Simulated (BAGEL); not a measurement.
# [PH4]+ (phosphonium) at CASCI(8,8)/aug-cc-pVDZ (DC, density fitting with tzvpp-jkfit)

Aim: the energy change on altering one bond length of [PH4]+ (phosphonium) at CASCI(8,8)/aug-cc-pVDZ (DC, density fitting with tzvpp-jkfit), from 2 runs. 

Program for the calculation: BAGEL 1.2.2.

5 further runs of the same task are left out: 5 set aside as unsound or not needed.

### 1 The structure to begin with

[PH4]+ has 5 atoms, charge +1, and is taken as a singlet. SMILES: `[PH4+]`. The coordinates come from a GFN2-xTB relaxation.

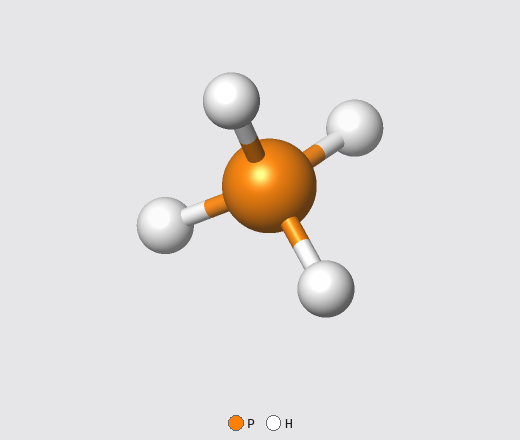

The structure, seen from a chosen angle (phosphorus orange, hydrogen white).

### 2 The energy at CASCI(8,8)/aug-cc-pVDZ (DC, density fitting with tzvpp-jkfit)

The input, job.json:

```json
{ "bagel" : [

{
  "title" : "molecule",
  "basis" : "aug-cc-pvdz.json",
  "df_basis" : "tzvpp-jkfit",
  "angstrom" : "true",
  "finite_nucleus" : "true",
  "geometry" : [
    { "atom" : "P", "xyz" : [   -0.000020,    0.000000,    0.000050 ] },
    { "atom" : "H", "xyz" : [    1.357460,   -0.061330,    0.210450 ] },
    { "atom" : "H", "xyz" : [   -0.617320,   -1.016050,    0.691010 ] },
    { "atom" : "H", "xyz" : [   -0.261860,   -0.133750,   -1.343340 ] },
    { "atom" : "H", "xyz" : [   -0.478250,    1.211140,    0.441830 ] }
  ]
},
{
  "title" : "hf",
  "charge" : 1
},
{
  "title" : "dhf",
  "charge" : 1,
  "gaunt" : "false",
  "breit" : "false"
},
{
  "title" : "zfci",
  "state" : [1],
  "ncore" : 5,
  "norb" : 8,
  "charge" : 1,
  "gaunt" : "false",
  "breit" : "false"
}

]}
```

The basis set aug-cc-pVDZ is read from a file made from the Basis Set Exchange's data (not shown).

Launch:

```console
$ BAGEL_NUM_THREADS=1 BAGEL job.json > job.out
```

Log:

```text
* using 1 threads per process

  ===============================================================
  ===============================================================

  *** Geometry ***

  { "atom" : "P", "xyz" : [     -0.000038,      0.000000,      0.000094 ] },
  { "atom" : "H", "xyz" : [      2.565228,     -0.115897,      0.397693 ] },
  { "atom" : "H", "xyz" : [     -1.166566,     -1.920056,      1.305820 ] },
  { "atom" : "H", "xyz" : [     -0.494844,     -0.252751,     -2.538545 ] },
  { "atom" : "H", "xyz" : [     -0.903762,      2.288723,      0.834938 ] },

  Number of auxiliary basis functions:      200

  Since a DF basis is specified, we compute 2- and 3-index integrals:
    o Being stored without compression. Storage requirement is 0.006 GB

  Number of basis functions:       63
  Number of electrons      :       19

    * METHOD: MOLECULE                             0.04

[... 13 lines left out ...]
    * SCF iteration converged.
[... 20 lines left out ...]
imaginary part of energy is nonzero!! Perhaps Fock is not Hermite for some reasons 2.43163824e-12
[... 25 lines left out ...]
imaginary part of energy is nonzero!! Perhaps Fock is not Hermite for some reasons 3.306849672e-12
[... 18 lines left out ...]
                 * error                                       0.00
[... 14 lines left out ...]
                 * error                                       0.00
[... 4 lines left out ...]
                 * error                                       0.00
[... 4 lines left out ...]
                 * error                                       0.00
[... 4 lines left out ...]
                 * error                                       0.00
[... 4 lines left out ...]
                 * error                                       0.00
[... 4 lines left out ...]
                 * error                                       0.00
[... 4 lines left out ...]
                 * error                                       0.00
[... 3 lines left out ...]
     * ci vector, state   0

     * ci vector, state   0

     * ci vector, state   0

     * ci vector, state   0

     * ci vector, state   0
       2222....  (-0.9971973984,0.0000000000)

     * ci vector, state   0

     * ci vector, state   0

     * ci vector, state   0

     * ci vector, state   0

    * METHOD: ZFCI                                 1.31

  ===============================================================
```

Wall time 5.4 s (1 thread of Intel Xeon 6975P-C (Granite Rapids), shared host); peak memory 0.17 GiB.

### 3 The distorted shape

The input, input.json:

```json
{ "bagel": [

{
  "title": "molecule",
  "basis": "aug-cc-pvdz.json",
  "df_basis": "tzvpp-jkfit",
  "angstrom": true,
  "finite_nucleus": true,
  "geometry": [
    { "atom": "P", "xyz": [    0.308622,    0.508011,   -0.345421 ] },
    { "atom": "H", "xyz": [    1.666102,    0.446681,   -0.135021 ] },
    { "atom": "H", "xyz": [   -0.617320,   -1.016050,    0.691010 ] },
    { "atom": "H", "xyz": [    0.046782,    0.374261,   -1.688811 ] },
    { "atom": "H", "xyz": [   -0.169608,    1.719151,    0.096359 ] }
  ]
},
{ "title": "hf", "charge": 1 },
{ "title": "dhf", "charge": 1, "gaunt": false, "breit": false },
{ "title": "zfci", "state": [1], "ncore": 5, "norb": 8, "charge": 1, "gaunt": false, "breit": false }

]}
```

The basis set aug-cc-pVDZ is read from a file made from the Basis Set Exchange's data (not shown).

Launch:

```console
$ BAGEL_NUM_THREADS=1 BAGEL input.json > input.out
```

Log:

```text
* using 1 threads per process

  ===============================================================
  ===============================================================

  *** Geometry ***

  { "atom" : "P", "xyz" : [      0.583211,      0.960002,     -0.652751 ] },
  { "atom" : "H", "xyz" : [      3.148476,      0.844105,     -0.255153 ] },
  { "atom" : "H", "xyz" : [     -1.166566,     -1.920056,      1.305820 ] },
  { "atom" : "H", "xyz" : [      0.088405,      0.707251,     -3.191390 ] },
  { "atom" : "H", "xyz" : [     -0.320513,      3.248725,      0.182092 ] },

  Number of auxiliary basis functions:      200

  Since a DF basis is specified, we compute 2- and 3-index integrals:
    o Being stored without compression. Storage requirement is 0.006 GB

  Number of basis functions:       63
  Number of electrons      :       19

    * METHOD: MOLECULE                             0.03

[... 34 lines left out ...]
imaginary part of energy is nonzero!! Perhaps Fock is not Hermite for some reasons -3.293429616e-12
[... 6 lines left out ...]
    * Permanent dipole moment: Dirac Hartree-Fock
[... 36 lines left out ...]
                 * error                                       0.00
[... 14 lines left out ...]
                 * error                                       0.00
[... 14 lines left out ...]
                 * error                                       0.00
[... 4 lines left out ...]
                 * error                                       0.00
[... 4 lines left out ...]
                 * error                                       0.00
[... 4 lines left out ...]
                 * error                                       0.00
[... 4 lines left out ...]
                 * error                                       0.00
[... 4 lines left out ...]
                 * error                                       0.00
[... 4 lines left out ...]
                 * error                                       0.00
[... 3 lines left out ...]
     * ci vector, state   0

     * ci vector, state   0

     * ci vector, state   0

     * ci vector, state   0

     * ci vector, state   0
       2222....  (0.9823937925,0.0000000000)
       222.2...  (-0.1270137624,0.1083875625)

     * ci vector, state   0

     * ci vector, state   0

     * ci vector, state   0

     * ci vector, state   0

    * METHOD: ZFCI                                 1.48

  ===============================================================
```

Wall time 5.7 s (1 thread of Intel Xeon 6975P-C (Granite Rapids), shared host); peak memory 0.18 GiB.

### 4 Results

Level: CASCI(8,8)/aug-cc-pVDZ (DC, density fitting with tzvpp-jkfit).

```
                                                         quantity          value
                                        first shape: total energy  -343.62618 Eh
                                    distorted shape: total energy  -343.55493 Eh
energy change with the P1–H3 bond stretched from 1.375 to 2.063 Å       1.939 eV
```

In words: With the P1–H3 bond stretched from 1.375 to 2.063 Å the energy rises by 1.94 eV (45 kcal/mol). The first shape isn't relaxed at this level, so the change isn't measured from a minimum.
